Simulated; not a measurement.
# BClFHO: molecular dynamics

Aim: follow the molecule's vibrations and see whether its bonds hold. The start is relaxed first. Runs: 250 steps of 0.5 fs under a Langevin thermostat at 400 K; 250 steps of 1 fs under a Nosé-Hoover thermostat at 400 K. SMILES of the start: OB(F)Cl.

Method: RKS PBE0-D4/def2-SVP.

### Step 1. The starting structure

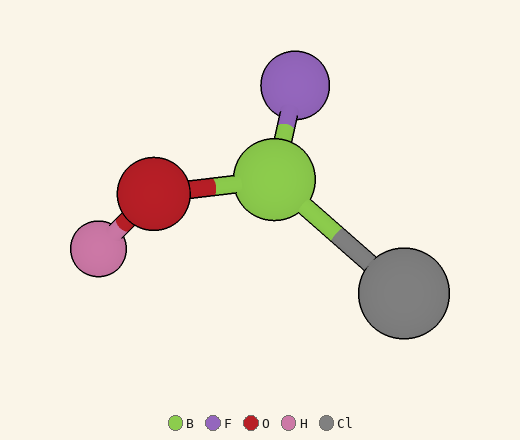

The starting structure, seen from a chosen angle (boron green, fluorine purple, oxygen red, hydrogen pink, chlorine grey).

Coordinates:

```xyz
5

B     0.0000    0.0000    0.0000
F     0.0000    0.0000    1.3200
O     1.2211    0.0000   -0.7050
H     1.5209   -0.9519   -0.8599
Cl   -1.6108    0.0000   -0.9300
```

### Step 2. Preparing the start

input.yaml reads:

```yaml
crystal:
  periodic: [false, false, false]
  atoms:
    - { symbol: B, position_ang: [0.0, 0.0, 0.0] }
    - { symbol: F, position_ang: [0.0, 0.0, 1.32] }
    - { symbol: O, position_ang: [1.2211, 0.0, -0.705] }
    - { symbol: H, position_ang: [1.5209, -0.9519, -0.8599] }
    - { symbol: Cl, position_ang: [-1.6108, 0.0, -0.93] }
basis:
  gaussian: { orbitals: def2-SVP }
hamiltonian:
  xc: pbe0
  dispersion: d4
relax:
  f_tol: 0.02
  max_steps: 40
```

Command:

```sh
dft run input.yaml --threads 1 --pin off --max-ram 2048MiB --backend cpu --events-out ev --progress --plain --runs-dir out
```

What it wrote, shortened:

```text
Warning: RAYON_NUM_THREADS=1 ignored (pool sized by the plan → 1); use --threads N
[...]
Functional definition: PBE0
[...]
672 factors; integrals over basis functions are off by at most 5.5e-4 eV
[...]
mean field -17964.94094764 eV, -660.1994027513 hartree, gradient 2.9e-5 eV, S^2 0.000000; 0 other end points of the search recorded, 0 dependent functions left out
[...]
reference -17964.94096582 eV, -660.1994034196 hartree; 20, 20 occupied and 45, 45 virtual orbitals, 672 factors
relax step   1: F+E_penalty+E_count = -17965.00757420 eV  Δ(F+E_penalty+E_count) = +0.000e0 eV  max|allowed force component| = 2.042e0 eV/Å  Δτ_max = 0.0000 Å  (26 SCF iters, accepted)
[...]
relax step   4: F+E_penalty+E_count = -17965.25723813 eV  Δ(F+E_penalty+E_count) = -3.258e-2 eV  max|allowed force component| = 2.331e-1 eV/Å  Δτ_max = 0.0434 Å  (29 SCF iters, accepted)
[...]
relax step   7: F+E_penalty+E_count = -17965.34065847 eV  Δ(F+E_penalty+E_count) = -6.443e-2 eV  max|allowed force component| = 6.667e-1 eV/Å  Δτ_max = 0.1106 Å  (28 SCF iters, accepted)
[...]
relax step  10: F+E_penalty+E_count = -17965.67246999 eV  Δ(F+E_penalty+E_count) = -7.252e-2 eV  max|allowed force component| = 2.518e-1 eV/Å  Δτ_max = 0.1194 Å  (29 SCF iters, accepted)
[...]
relax step  13: F+E_penalty+E_count = -17965.68376812 eV  Δ(F+E_penalty+E_count) = -4.088e-4 eV  max|allowed force component| = 2.904e-2 eV/Å  Δτ_max = 0.0061 Å  (31 SCF iters, accepted)
[...]
relax step  14: F+E_penalty+E_count = -17965.68377856 eV  Δ(F+E_penalty+E_count) = -1.045e-5 eV  max|allowed force component| = 2.695e-3 eV/Å  Δτ_max = 0.0005 Å  (19 SCF iters, accepted)
672 factors; integrals over basis functions are off by at most 5.6e-4 eV
mean field -17965.61620456 eV, -660.2242179854 hartree, gradient 8.0e-5 eV, S^2 0.000000; 1 other end points of the search recorded, 0 dependent functions left out
[...]
reference -17965.61622282 eV, -660.2242186565 hartree; 20, 20 occupied and 45, 45 virtual orbitals, 672 factors
Total energy: -17965.68379682 eV, -660.2267019554 hartree
Atom 0 at     0.046123    -0.078370     0.085044 Å, force    -0.001171     0.000559     0.001615 eV/Å
Atom 1 at    -0.115844     0.275858     1.342068 Å, force     0.001415    -0.000185     0.000069 eV/Å
Atom 2 at     1.274096    -0.385663    -0.352169 Å, force     0.002202     0.000337     0.002554 eV/Å
Atom 3 at     1.299428    -0.632790    -1.281765 Å, force     0.000249    -0.000609    -0.002180 eV/Å
Atom 4 at    -1.372603    -0.130935    -0.968078 Å, force    -0.002695    -0.000102    -0.002058 eV/Å
Dipole moment:     0.146455    -0.123149    -0.382867 e Å
```

Run time: 23 s. Hardware: 1 thread of AMD EPYC 7R43 (Zen 3), shared host; peak memory 0.17 GiB.

Step by step:

```tsv
step	energy from step 1 (eV)	largest force component (eV/Å)
1	0.0000	2.0419
2	-0.1832	1.1875
3	-0.2171	0.7918
4	-0.2497	0.2331
5	-0.2633	0.3076
6	-0.2687	0.2686
7	-0.3331	0.6667
8	-0.3767	1.3635
9	-0.5924	0.6110
10	-0.6649	0.2518
11	-0.6732	0.1053
12	-0.6758	0.0609
13	-0.6762	0.0290
14	-0.6762	0.0027
```

Step 1 is the start.

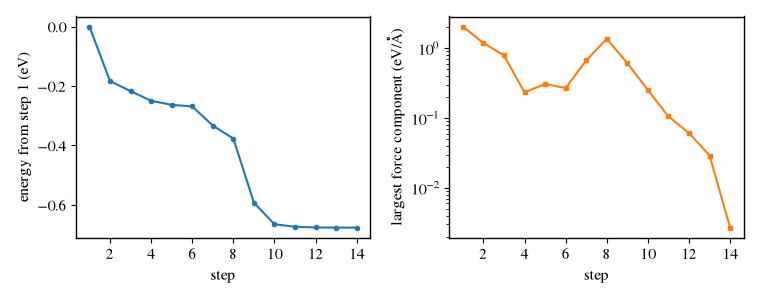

How energy and force went from step to step.

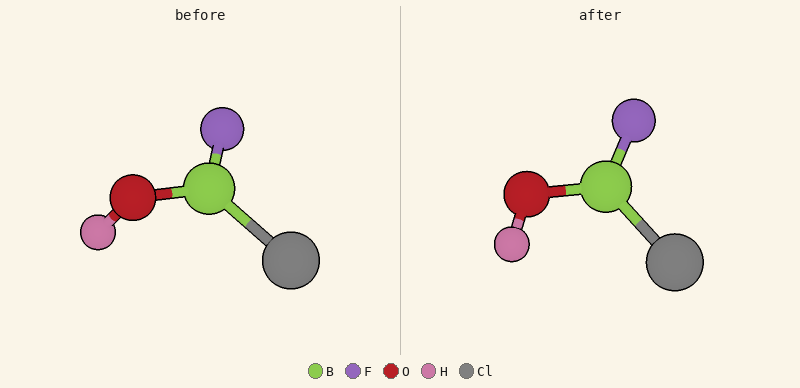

The structure before (left) and after (right), drawn at the same scale.

After: Bond lengths: B1–F2 1.316 Å, B1–O3 1.339 Å, O3–H4 0.962 Å, B1–Cl5 1.768 Å. Angles: F2–B1–O3 119.1°, F2–B1–Cl5 118.6°, O3–B1–Cl5 122.3°, B1–O3–H4 113.5°.

### Step 3. Run 1

250 steps of 0.5 fs under a Langevin thermostat at 400 K, from the relaxed start.

input.yaml reads:

```yaml
crystal:
  periodic: [false, false, false]
  atoms:
    - { symbol: B, position_ang: [0.046123, -0.07837, 0.085044] }
    - { symbol: F, position_ang: [-0.115844, 0.275858, 1.342068] }
    - { symbol: O, position_ang: [1.274096, -0.385663, -0.352169] }
    - { symbol: H, position_ang: [1.299428, -0.63279, -1.281765] }
    - { symbol: Cl, position_ang: [-1.372603, -0.130935, -0.968078] }
basis:
  gaussian: { orbitals: def2-SVP }
hamiltonian:
  xc: pbe0
  dispersion: d4
md:
  timestep: 0.5
  n_steps: 250
  ensemble: nvt_langevin
  temperature: 400.0
  initial_velocities: maxwell_boltzmann
  seed: 529551
  friction: 0.02
```

Command:

```sh
dft run input.yaml --threads 1 --pin off --max-ram 2048MiB --backend cpu --events-out ev --progress --plain --runs-dir out
```

What it wrote, shortened:

```text
Warning: RAYON_NUM_THREADS=1 ignored (pool sized by the plan → 1); use --threads N
[...]
[... 1 set-up line as earlier in the session ...]
[...]
671 factors; integrals over basis functions are off by at most 4.0e-4 eV
[...]
mean field -17965.61620061 eV, -660.2242178404 hartree, gradient 8.3e-5 eV, S^2 0.000000; 0 other end points of the search recorded, 0 dependent functions left out
[...]
reference -17965.61621892 eV, -660.2242185133 hartree; 20, 20 occupied and 45, 45 virtual orbitals, 671 factors
md step     0: t =     0.00 fs  T =   320.0 K  F+E_penalty+E_count = -17965.68377462 eV  E_kin = 0.206816 eV  (24 SCF iters)
[...]
md step    18: t =     9.00 fs  T =   429.0 K  F+E_penalty+E_count = -17965.60537281 eV  E_kin = 0.277249 eV  (23 SCF iters, 3 dispersion substeps)
[...]
md step    36: t =    18.00 fs  T =   295.3 K  F+E_penalty+E_count = -17965.53960723 eV  E_kin = 0.190840 eV  (31 SCF iters, 3 dispersion substeps)
[...]
md step    54: t =    27.00 fs  T =   271.1 K  F+E_penalty+E_count = -17965.49784615 eV  E_kin = 0.175209 eV  (31 SCF iters, 3 dispersion substeps)
[...]
md step    72: t =    36.00 fs  T =   402.5 K  F+E_penalty+E_count = -17965.54020231 eV  E_kin = 0.260131 eV  (26 SCF iters, 3 dispersion substeps)
md step    73: t =    36.50 fs  T =   399.9 K  F+E_penalty+E_count = -17965.52936410 eV  E_kin = 0.258431 eV  (31 SCF iters, 3 dispersion substeps)
md step    74: t =    37.00 fs  T =   412.1 K  F+E_penalty+E_count = -17965.51808806 eV  E_kin = 0.266337 eV  (31 SCF iters, 3 dispersion substeps)
```

### Step 4. More of the same log: dynamics from the start

Output, continued, shortened:

```text
md step    75: t =    37.50 fs  T =   379.9 K  F+E_penalty+E_count = -17965.50614366 eV  E_kin = 0.245524 eV  (31 SCF iters, 3 dispersion substeps)
[...]
md step    99: t =    49.50 fs  T =   429.9 K  F+E_penalty+E_count = -17965.57840782 eV  E_kin = 0.277837 eV  (30 SCF iters, 3 dispersion substeps)
[...]
md step   123: t =    61.50 fs  T =   332.0 K  F+E_penalty+E_count = -17965.54620357 eV  E_kin = 0.214554 eV  (25 SCF iters, 3 dispersion substeps)
[...]
md step   147: t =    73.50 fs  T =   405.1 K  F+E_penalty+E_count = -17965.44627461 eV  E_kin = 0.261843 eV  (31 SCF iters, 3 dispersion substeps)
[...]
md step   170: t =    85.00 fs  T =   575.1 K  F+E_penalty+E_count = -17965.50373576 eV  E_kin = 0.371680 eV  (30 SCF iters, 3 dispersion substeps)
md step   171: t =    85.50 fs  T =   509.3 K  F+E_penalty+E_count = -17965.48367370 eV  E_kin = 0.329141 eV  (31 SCF iters, 3 dispersion substeps)
```

### Step 5. More of the same log: dynamics from the start

The log, continued, shortened:

```text
md step   172: t =    86.00 fs  T =   478.2 K  F+E_penalty+E_count = -17965.47658116 eV  E_kin = 0.309086 eV  (31 SCF iters, 3 dispersion substeps)
[...]
md step   191: t =    95.50 fs  T =   471.1 K  F+E_penalty+E_count = -17965.44676541 eV  E_kin = 0.304486 eV  (31 SCF iters, 3 dispersion substeps)
[...]
md step   210: t =   105.00 fs  T =   408.1 K  F+E_penalty+E_count = -17965.49533049 eV  E_kin = 0.263731 eV  (31 SCF iters, 3 dispersion substeps)
[...]
md step   229: t =   114.50 fs  T =   518.6 K  F+E_penalty+E_count = -17965.52784801 eV  E_kin = 0.335164 eV  (31 SCF iters, 3 dispersion substeps)
[...]
md step   248: t =   124.00 fs  T =   359.3 K  F+E_penalty+E_count = -17965.35116795 eV  E_kin = 0.232224 eV  (31 SCF iters, 3 dispersion substeps)
md step   249: t =   124.50 fs  T =   341.2 K  F+E_penalty+E_count = -17965.35284416 eV  E_kin = 0.220509 eV  (31 SCF iters, 3 dispersion substeps)
[...]
md step   250: t =   125.00 fs  T =   346.8 K  F+E_penalty+E_count = -17965.37372075 eV  E_kin = 0.224132 eV  (26 SCF iters, 3 dispersion substeps)
Total energy: -17965.37373920 eV, -660.2153075478 hartree
Atom 0 at     0.283130    -0.200614     0.046998 Å, force     2.519714    -0.124637    -1.519651 eV/Å
Atom 1 at     0.153725     0.170538     1.281195 Å, force    -0.420306    -0.063756     0.876471 eV/Å
Atom 2 at     1.609141    -0.582051    -0.309955 Å, force    -3.321919     0.743376     2.606134 eV/Å
Atom 3 at     1.774994    -0.574443    -1.219313 Å, force     0.282610    -0.195446    -2.351257 eV/Å
Atom 4 at    -1.131759     0.018180    -1.042453 Å, force     0.939900    -0.359537     0.388303 eV/Å
Dipole moment:     0.109055    -0.060154    -0.350583 e Å
```

Wall time 5.3 min (1 thread of AMD EPYC 7R43 (Zen 3), shared host); peak memory 0.14 GiB.

### Step 6. The trajectory

The trajectory, every 10 steps (energies from step 0):

```tsv
time (fs)	T (K)	potential energy change (meV/atom)
0.0	320	0.0
5.0	291	10.4
10.0	444	15.6
15.0	393	21.7
20.0	350	27.2
25.0	264	31.5
30.0	403	27.0
35.0	482	23.9
40.0	285	41.7
45.0	369	29.0
50.0	375	21.4
55.0	324	27.0
60.0	358	26.1
65.0	320	31.3
70.0	300	47.3
75.0	549	38.5
80.0	703	27.8
85.0	575	36.0
90.0	365	52.9
95.0	423	52.4
100.0	315	59.2
105.0	408	37.7
110.0	529	29.4
115.0	535	30.6
120.0	492	48.0
125.0	347	62.0
```

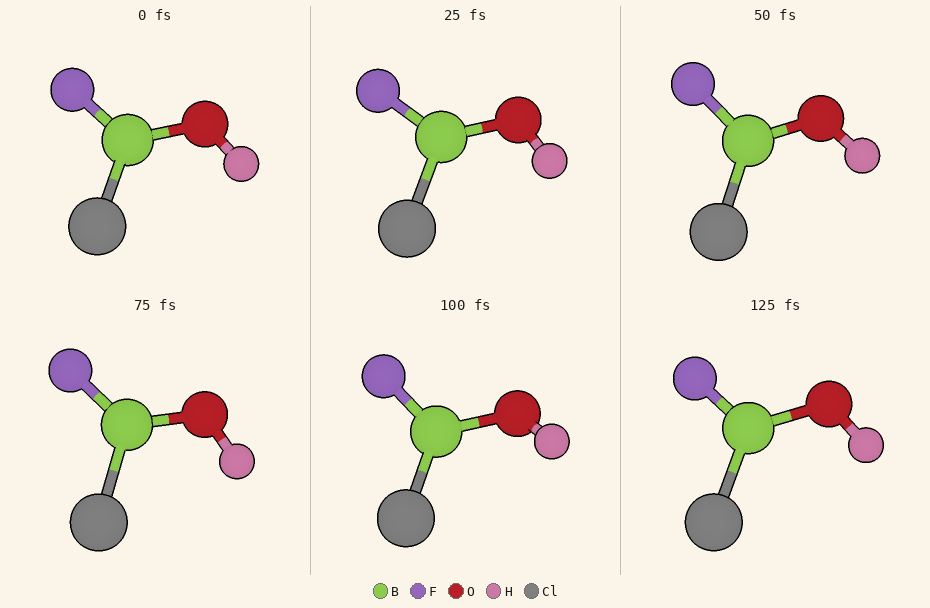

The system at six times, viewed from a chosen angle. Sticks join atoms within a bonding distance in each frame.

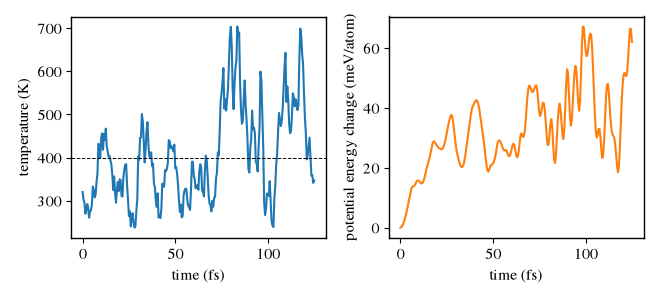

Time series of the run, each on its own scale. The dashed line is the set temperature.

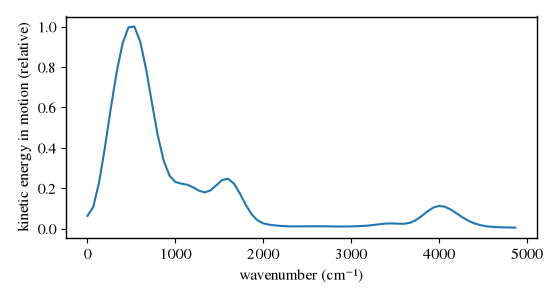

Power spectrum of the mass-weighted velocities; a run of 125 fs resolves no finer than about 530 cm⁻¹.

Maxima of the velocity power spectrum (cm⁻¹, relative height; resolution about 530 cm⁻¹): 530 (100).

(Continued in part 2 of 2.)
